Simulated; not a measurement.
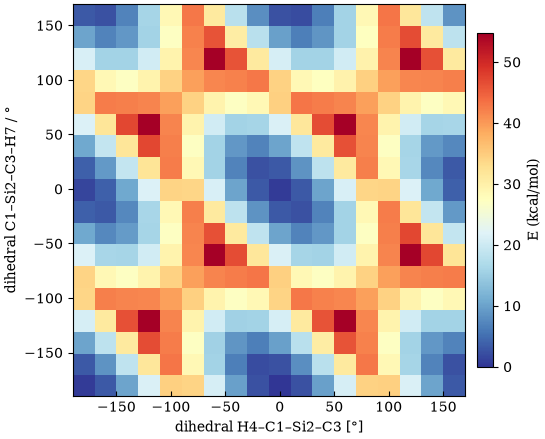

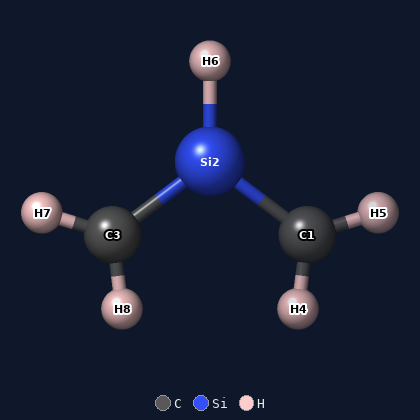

Energy landscape of C₂H₅Si, SMILES C=[SiH][CH2+], charge +1. 
- Coordinates scanned: (1) dihedral H4–C1–Si2–C3; (2) dihedral C1–Si2–C3–H7.
- Nothing is relaxed (all other coordinates rigid).
- The scan uses an 18 × 18 grid; 168 points were computed and 156 follow by symmetry.
- Energies are in kcal/mol, from the lowest grid point.
- Energies and slopes of some neighbouring points disagree (a jump in structure or state, or too coarse a mesh).
- Computed with RHF/def2-TZVP.

The picture shows one coloured cell a grid point. The second picture is the structure at the lowest point.

What does the map say about the system?

Answer. The lowest grid point is at dihedral H4–C1–Si2–C3 = 0°, dihedral C1–Si2–C3–H7 = −180°. Some other grid points that lie below all their computed neighbours, which need not make them true minima: dihedral H4–C1–Si2–C3 = −180°, dihedral C1–Si2–C3–H7 = −180° (0.6 kcal/mol higher); dihedral H4–C1–Si2–C3 = 0°, dihedral C1–Si2–C3–H7 = 0° (0.6 kcal/mol higher); dihedral H4–C1–Si2–C3 = −180°, dihedral C1–Si2–C3–H7 = 0° (1.3 kcal/mol higher). The highest grid point, dihedral H4–C1–Si2–C3 = −120°, dihedral C1–Si2–C3–H7 = 60°, lies 54.8 kcal/mol above the lowest.

The values on the grid:

| dihedral C1–Si2–C3–H7 ↓, dihedral H4–C1–Si2–C3 → | −160 | −120 | −80 | −40 | 0 | 40 | 80 | 120 | 160 |
| --- | --- | --- | --- | --- | --- | --- | --- | --- | --- |
| 140 | 6.9 | 15.7 | 42.1 | 30.6 | 9.6 | 8.6 | 27.2 | 46.8 | 18.3 |
| 100 | 28.5 | 29.4 | 39.4 | 42.1 | 34.2 | 27.2 | 34.5 | 41.5 | 42.2 |
| 60 | 31.9 | 54.8 | 29.4 | 15.7 | 21.2 | 46.8 | 41.5 | 20.5 | 16.1 |
| 20 | 9.2 | 31.9 | 28.5 | 6.9 | 3.1 | 18.3 | 42.2 | 16.1 | 3.1 |
| −20 | 3.1 | 16.1 | 42.2 | 18.3 | 3.1 | 6.9 | 28.5 | 31.9 | 9.2 |
| −60 | 16.1 | 20.5 | 41.5 | 46.8 | 21.2 | 15.7 | 29.4 | 54.8 | 31.9 |
| −100 | 42.2 | 41.5 | 34.4 | 27.2 | 34.2 | 42.1 | 39.4 | 29.4 | 28.5 |
| −140 | 18.3 | 46.8 | 27.2 | 8.6 | 9.6 | 30.6 | 42.1 | 15.7 | 6.9 |
| −180 | 3.1 | 21.2 | 34.2 | 9.6 | 0.0 | 9.6 | 34.2 | 21.2 | 3.1 |

The table holds every second grid line.

Each point was launched as `dft run input.yaml --threads 1 --pin off --max-ram 2560MiB --backend cpu --events-out ev --progress --plain --runs-dir out`. The whole map (168 points run) took 17 min on 1 thread of AMD EPYC 7571, with other jobs on the host.
